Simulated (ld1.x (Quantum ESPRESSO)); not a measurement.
# Pseudopotential generation for cerium: TM, LDA (PZ)

Aim: build the potential from the settings below, then test how well it stands in for the atom: other configurations, scattering, ghost states and the plane-wave cutoff that it needs.

The numbers are computed with ld1.x (Quantum ESPRESSO) 7.5 (LDA (PZ), scalar-relativistic, spin-unpolarised reference atom).

## (1) Settings

The settings as typed:

| Item | Value |
| --- | --- |
| element | cerium (Ce, Z = 58) |
| type | norm-conserving Troullier–Martins (Kleinman–Bylander form) |
| frozen core | [Kr] 4d10 |
| valence charge | 12 |
| reference configuration | 4f0 5s2 5p6 5d2 6s2 6p0 |
| partial waves | 5p (bound): rc 1.88 bohr; 5d (bound): rc 2.96 bohr; 4f (bound, empty): rc 1.26 bohr; 5s (bound): rc 2.22 bohr |
| occupied shells without a wave | 6s |
| local potential | the s channel |
| core correction | not asked for |

## (2) Generating the potential

The input, Ce.in:

```
 &input
   title='Ce', zed=58., rel=1, dft='PZ', iswitch=3,
   config='[Xe] 4f0 5d2 6s2 6p0',
   nld=4, rlderiv=3.20, eminld=-5.0, emaxld=5.0, deld=0.02
 /
 &inputp
   pseudotype=2, tm=.true., lloc=0,
   nlcc=.false.,
   file_pseudopw='Ce.UPF', file_wfcaegen='ae.wfc', file_wfcncgen='nc.wfc', file_beta='beta', file_chi='chi'
 /
4
5P  2  1   6.00   0.00  1.88  1.88  0.0
5D  3  2   2.00   0.00  2.96  2.96  0.0
4F  4  3   0.00   0.00  1.26  1.26  0.0
5S  1  0   2.00   0.00  2.22  2.22  0.0
 &test
   configts(1)='4f0 5s2 5p6 5d2 6s2 6p0'
 /
```

Command:

```sh
$ ld1.x < Ce.in > Ce.out
```

The output, Ce.out (without the banner and most projector matrices):

```text
     Program LD1 v.7.5
     --------------------------- All-electron run ----------------------------

     Ce
     scalar relativistic calculation

     atomic number is 58.00
     dft =PZ   lsd =0 sic =0 latt =0  beta=0.20 tr2=1.0E-14
     Exchange-correlation= PZ
                           (   1   1   0   0   0   0   0)
     mesh =1255 r(mesh) = 100.94310 a.u. xmin = -7.00 dx = 0.01250
     1 Ry =  13.60569312 eV, c = 137.03599908

     n l     nl                  e(Ry)          e(Ha)          e(eV)
     1 0     1S 1( 2.00)     -2957.3804     -1478.6902    -40237.2107
     2 0     2S 1( 2.00)      -474.1070      -237.0535     -6450.5546
     2 1     2P 1( 6.00)      -424.8732      -212.4366     -5780.6948
     3 0     3S 1( 2.00)      -102.6182       -51.3091     -1396.1911
     3 1     3P 1( 6.00)       -86.9595       -43.4797     -1183.1443
     4 0     4S 1( 2.00)       -21.2136       -10.6068      -288.6261
     4 1     4P 1( 6.00)       -16.0797        -8.0399      -218.7755
     3 2     3D 1(10.00)       -64.6518       -32.3259      -879.6330
     5 0     5S 1( 2.00)        -3.2378        -1.6189       -44.0521
     5 1     5P 1( 6.00)        -1.9019        -0.9510       -25.8767
     4 2     4D 1(10.00)        -8.6815        -4.3407      -118.1173
     4 3     4F 1( 0.00)        -0.8605        -0.4302       -11.7072
     5 2     5D 1( 2.00)        -0.3078        -0.1539        -4.1879
     6 0     6S 1( 2.00)        -0.3049        -0.1524        -4.1478
     6 1     6P 1( 0.00)        -0.1084        -0.0542        -1.4744

     final scf error:  5.5E-15 reached in  34 iterations

     Etot =  -17707.412549 Ry,   -8853.706274 Ha, -240921.621141 eV

     Ekin =   18764.730278 Ry,    9382.365139 Ha,  255307.161697 eV
     Encl =  -42876.699445 Ry,  -21438.349723 Ha, -583367.214779 eV
     Eh   =    6808.966020 Ry,    3404.483010 Ha,   92640.702148 eV
     Exc  =    -404.409401 Ry,    -202.204701 Ha,   -5502.270208 eV

     normalization and overlap integrals

     s(1S/1S) =  1.000000  <r> =   0.0246  <r2> =    0.0008  r(max) =   0.0158
     s(2S/2S) =  1.000000  <r> =   0.1053  <r2> =    0.0131  r(max) =   0.0887
     s(2P/2P) =  1.000000  <r> =   0.0924  <r2> =    0.0104  r(max) =   0.0717
     s(3S/3S) =  1.000000  <r> =   0.2791  <r2> =    0.0890  r(max) =   0.2565
     s(3P/3P) =  1.000000  <r> =   0.2770  <r2> =    0.0889  r(max) =   0.2502
     s(4S/4S) =  1.000000  <r> =   0.6359  <r2> =    0.4562  r(max) =   0.5928
     s(4P/4P) =  1.000000  <r> =   0.6725  <r2> =    0.5140  r(max) =   0.6154
     s(3D/3D) =  1.000000  <r> =   0.2538  <r2> =    0.0759  r(max) =   0.2049
     s(5S/5S) =  1.000000  <r> =   1.4831  <r2> =    2.4700  r(max) =   1.3526
     s(5P/5P) =  1.000000  <r> =   1.7071  <r2> =    3.3005  r(max) =   1.5137
     s(4D/4D) =  1.000000  <r> =   0.7383  <r2> =    0.6313  r(max) =   0.6470
     s(4F/4F) =  1.000000  <r> =   0.9980  <r2> =    1.2682  r(max) =   0.6887
     s(5D/5D) =  1.000000  <r> =   2.6759  <r2> =    8.5479  r(max) =   2.0433
     s(6S/6S) =  1.000000  <r> =   4.1306  <r2> =   19.3159  r(max) =   3.5415
     s(6P/6P) =  1.000000  <r> =   5.5871  <r2> =   35.7550  r(max) =   4.6625

     ------------------------ End of All-electron run ------------------------

     --------------------- Generating NC pseudopotential ---------------------

      Generating local pot.: lloc=0, matching radius rcloc =   2.2200

      Wfc   5P  rcut= 1.896  Using Troullier-Martins method

      Wfc   5D  rcut= 2.973  Using Troullier-Martins method

      Wfc   4F  rcut= 1.271  Using Troullier-Martins method

     ------------------- End of pseudopotential generation -------------------

     [... the all-electron block is printed once more ...]


     Computing logarithmic derivative in   3.18460
     Computing logarithmic derivative in   3.18460
     Computing the partial wave expansion
       no projector for channel:   0
     R is outside the sphere for l=    1 j= 0.00
     R is outside the sphere for l=    2 j= 0.00
     R is outside the sphere for l=    3 j= 0.00

     ---------------------- Testing the pseudopotential ----------------------

     Ce
     scalar relativistic calculation

     atomic number is 58.00   valence charge is 12.00
     dft =PZ   lsd =0 sic =0 latt =0  beta=0.20 tr2=1.0E-14
     mesh =1255 r(mesh) = 100.94310 xmin = -7.00 dx = 0.01250

     n l     nl             e AE (Ry)        e PS (Ry)    De AE-PS (Ry)
     4 3     4F   1( 0.00)       -0.86046       -0.86044       -0.00002
     1 0     5S   1( 2.00)       -3.23777       -3.23777        0.00000
     2 1     5P   1( 6.00)       -1.90190       -1.90191        0.00001
     3 2     5D   1( 2.00)       -0.30780       -0.30780        0.00000
     2 0     6S   1( 2.00)       -0.30486       -0.36034        0.05548  !
     3 1     6P   1( 0.00)       -0.10836       -0.10991        0.00154

     eps = 9.4E-15  iter = 23

     Etot =  -17707.412549 Ry,   -8853.706274 Ha, -240921.621141 eV
     Etotps =   -78.448833 Ry,     -39.224417 Ha,   -1067.350753 eV

     Ekin =      18.789197 Ry,       9.394599 Ha,     255.640051 eV
     Encl =    -151.077772 Ry,     -75.538886 Ha,   -2055.517802 eV
     Ehrt =      62.114336 Ry,      31.057168 Ha,     845.108596 eV
     Ecxc =      -9.402245 Ry,      -4.701122 Ha,    -127.924057 eV
     Epseu=       1.127650 Ry,       0.563825 Ha,      15.342459 eV

     ---------------------- End of pseudopotential test ----------------------
```

It took 3.6 s on 1 thread, shared host. (Generation and the later configuration tests together.)

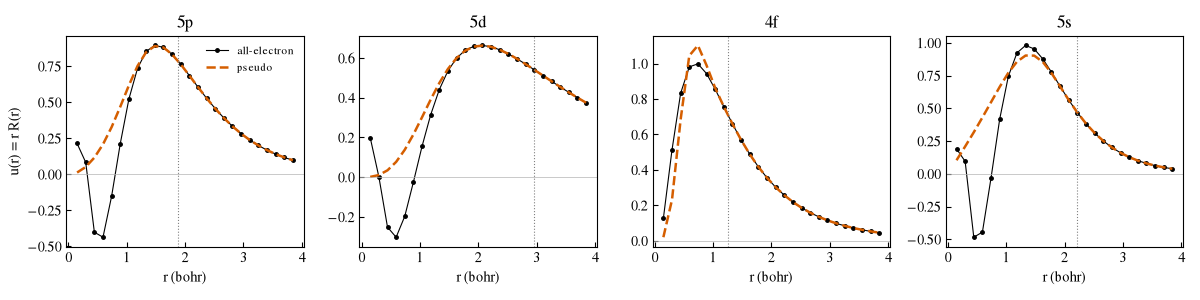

All-electron and pseudo partial waves (5p, 5d, 4f, 5s), with the matching radii dotted. The curves join 26 sampled radii, too few to resolve the innermost nodes.

[end of part 1 of 2]
